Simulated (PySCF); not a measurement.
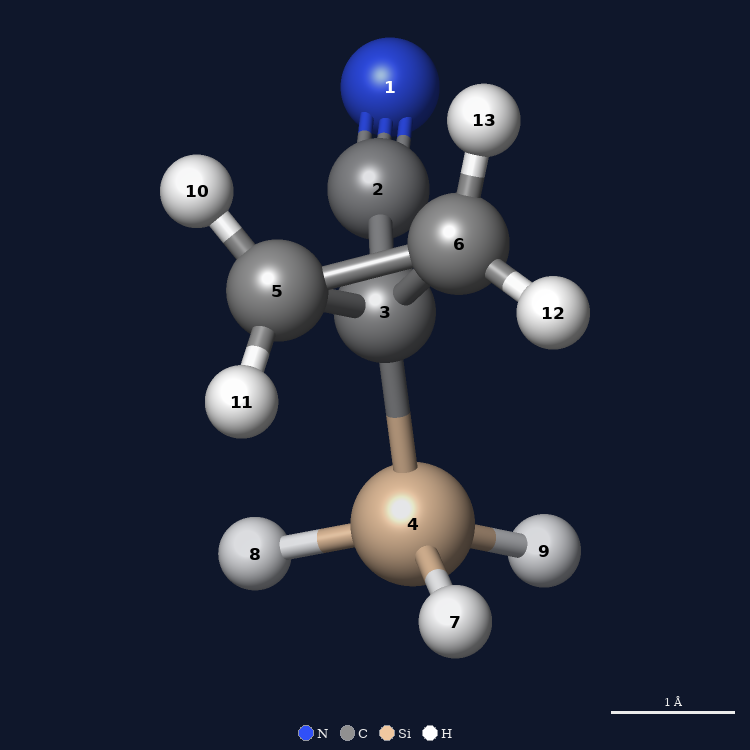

Orthographic view with a scale bar. Geometry: a frame of a GFN2-xTB molecular-dynamics simulation, not a minimum.

Give an XYZ file in the frame of the picture: x to the right, y up, z towards the viewer, origin at the mean of the atomic positions.

```xyz
13
C4H7NSi
N    0.02   2.05  -2.02
C   -0.07   1.22  -1.24
C   -0.02   0.22  -0.19
Si   0.21  -1.52  -0.92
C   -0.90   0.39   1.02
C    0.58   0.77   1.12
H    0.56  -2.31   0.33
H   -1.08  -1.76  -1.58
H    1.28  -1.73  -1.91
H   -1.55   1.20   1.00
H   -1.19  -0.52   1.52
H    1.36   0.21   1.66
H    0.79   1.78   1.21
```

The PBE0/pcSseg-1 NMR shielding run behind this (13 atoms in its input) took 37 s (wall time) on one thread (processor not recorded).
